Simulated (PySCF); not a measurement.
**C$_{3}$H$_{4}$N$_{2}$, SMILES `c1c[nH]cn1`: what the electrons do**

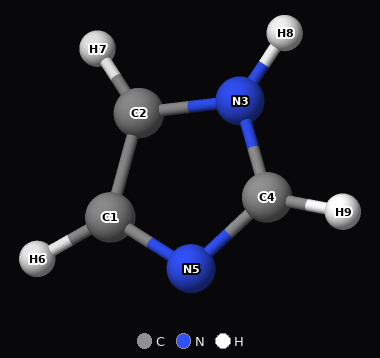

The molecule, with its atoms numbered as below. No frequency check shows the geometry to be a minimum.

Cartesian coordinates (Å):

```
C1       1.1591    0.1208    0.0000
C2       0.4567   -1.0488    0.0000
N3      -0.8611   -0.6866    0.0000
C4      -0.8913    0.6681    0.0000
N5       0.3058    1.1781    0.0000
H6       2.2197    0.2702    0.0000
H7       0.7699   -2.0723    0.0000
H8      -1.6491   -1.3130    0.0000
H9      -1.8008    1.2347    0.0000
```

### 1. Bonding charge

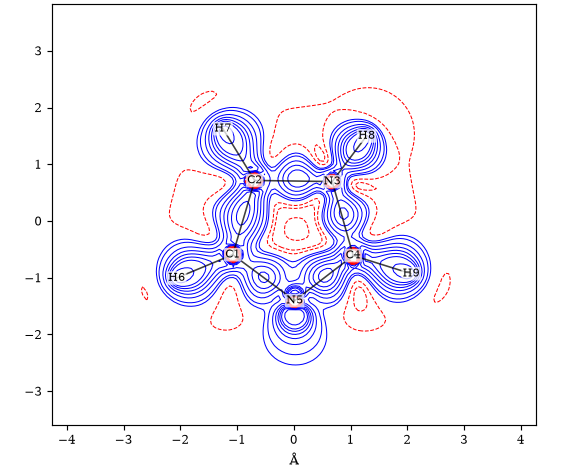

Deformation density (molecule less spherical, spin-averaged free atoms) in the molecular plane; contours at ±0.05 to ±0.8 e/Å³; solid blue lines: gain, dashed red lines: loss.

Level of theory: B3LYP/aug-cc-pVDZ (PySCF), at a geometry from GFN2-xTB.

Question: How much density has each bond in this plane gained at its critical point, relative to the free atoms?

Answer: N3–H8: +0.86 e/Å³ at the bond critical point (bond length 1.01 Å). C4–H9: +0.77 e/Å³ at the bond critical point (bond length 1.07 Å). C1–H6: +0.75 e/Å³ at the bond critical point (bond length 1.07 Å). C2–H7: +0.74 e/Å³ at the bond critical point (bond length 1.07 Å). C1–C2: +0.64 e/Å³ at the bond critical point (bond length 1.36 Å). C4–N5: +0.62 e/Å³ at the bond critical point (bond length 1.30 Å). C1–N5: +0.46 e/Å³ at the bond critical point (bond length 1.36 Å). N3–C4: +0.32 e/Å³ at the bond critical point (bond length 1.35 Å). C2–N3: +0.27 e/Å³ at the bond critical point (bond length 1.37 Å). In all, 2.1 electrons gather in the regions of gain relative to the promolecule.

### 2. Bond critical points

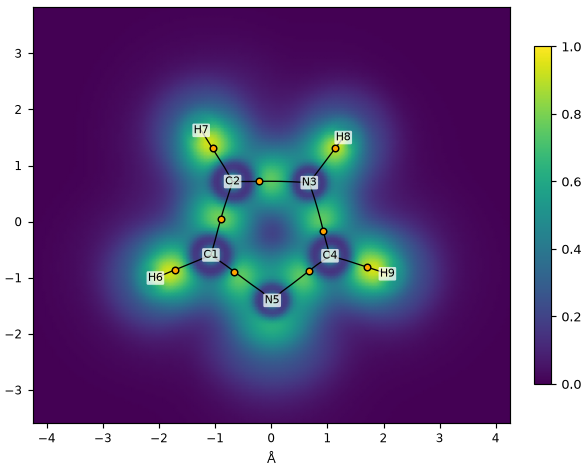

Localised orbital locator (LOL) in the molecular plane, with bond paths and bond critical points (dots).

Question: What values does LOL take at the bond critical points in this plane?

Answer: N3–H8: about 0.91; C4–H9: about 0.91; C1–H6: about 0.90; C2–H7: about 0.90; C1–C2: about 0.78; C1–N5: about 0.67; C4–N5: about 0.62; N3–C4: about 0.56; C2–N3: about 0.55. Values above 0.5 mark slow, localised electrons, as in shared pairs; low values at a critical point mark a polar or closed-shell contact whose critical point lies between the shells.

Question: Where along N3–H8 does the critical point lie?

Answer: 0.77 Å from N3 and 0.24 Å from H8.

### 3. Electrostatic potential

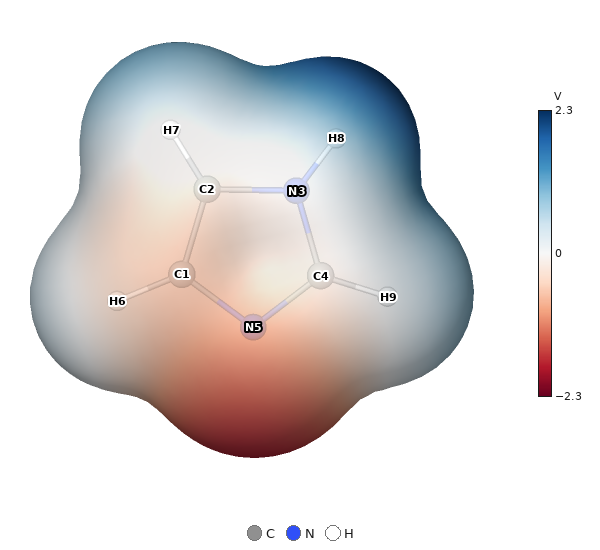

Electrostatic potential on the surface of electron density 0.001 a.u.

Question: Where are the extremes of the potential on the surface?

Answer: Highest: 2.26 V, 1.2 Å from H8. Further maxima include 1.04 V, 1.3 Å from H7; 0.48 V, 1.3 Å from H6. Lowest: −1.87 V, 2.0 Å from N5. The surface is sampled at points, so like sites can differ by a few per cent and only the strongest of them is named.

### 4. Localised orbitals

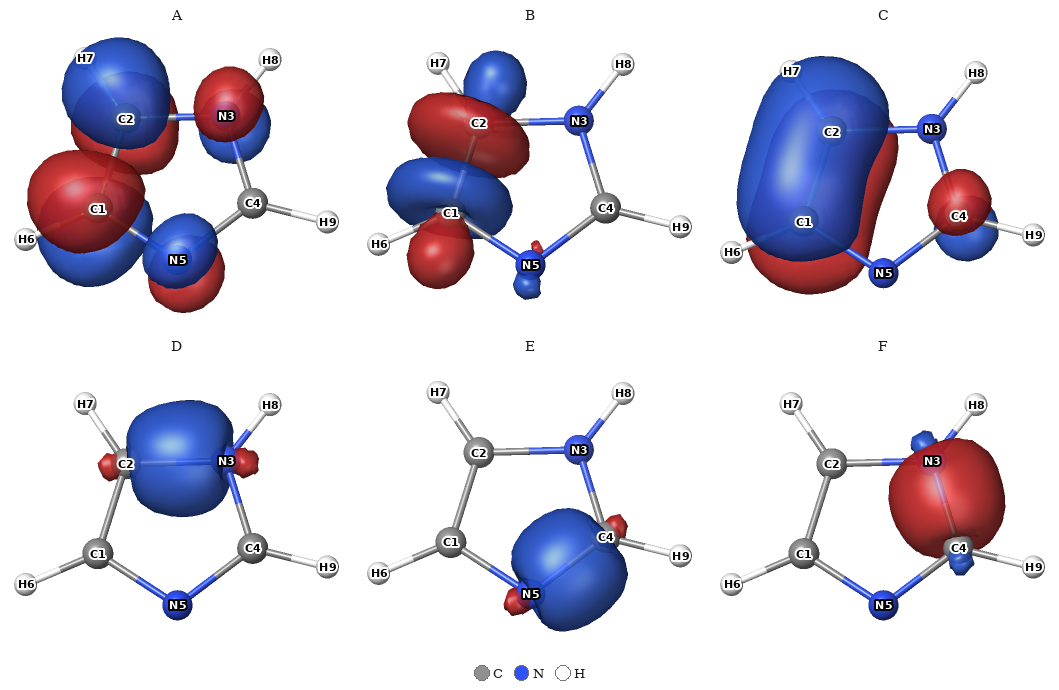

Intrinsic bond orbitals (IBO), occupied and valence-virtual; each surface holds about 80 % of the orbital's density. Energies are diagonal elements of the Fock matrix.

Level of theory: B3LYP/def2-TZVP (PySCF), at a geometry from GFN2-xTB.

Question: Identify each orbital.

Answer: By panel:
- A: π* orbital C1–C2 (C1 44 %, C2 40 %, N5 8 %; 2.3 eV)
- B: σ* orbital C1–C2 (C1 51 %, C2 48 %; 15.4 eV)
- C: π bond C2–C1 (C2 48 %, C1 44 %, C4 7 %; −7.5 eV)
- D: σ bond N3–C2 (N3 59 %, C2 40 %; −19.4 eV)
- E: σ bond N5–C4 (N5 55 %, C4 44 %; −19.6 eV)
- F: σ bond N3–C4 (N3 60 %, C4 40 %; −19.7 eV)

### 5. Magnetic shielding

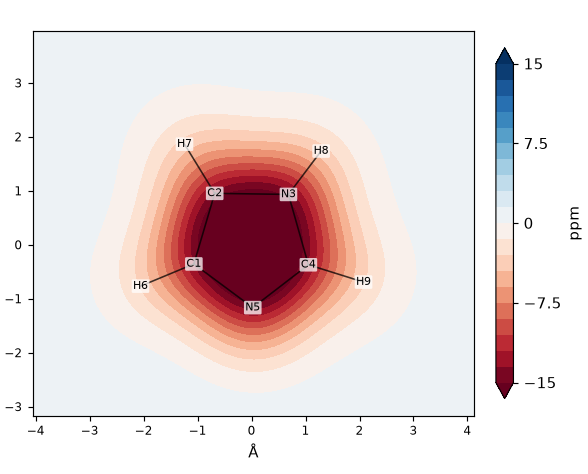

NICSzz (the component normal to the ring) 1.7 Å above the plane of the 5-membered ring C1/C2/N3/C4/N5; GIAO shieldings; atoms are projected onto the map; negative values mean shielding.

PySCF calculation, BP86/def2-SVP, gas phase; geometry: GFN2-xTB.

Question: Classify the ring and give its NICS values.

Answer: It is strongly diatropic (aromatic): NICS(0) = −13.5, NICS(1) = −11.0, NICS(1)zz = −31.6 ppm.

The PySCF runs shown took 16 s, 16 s and 13 s on 1 thread of AMD EPYC 7R43 64-Core Processor (Zen 3) (shared host).
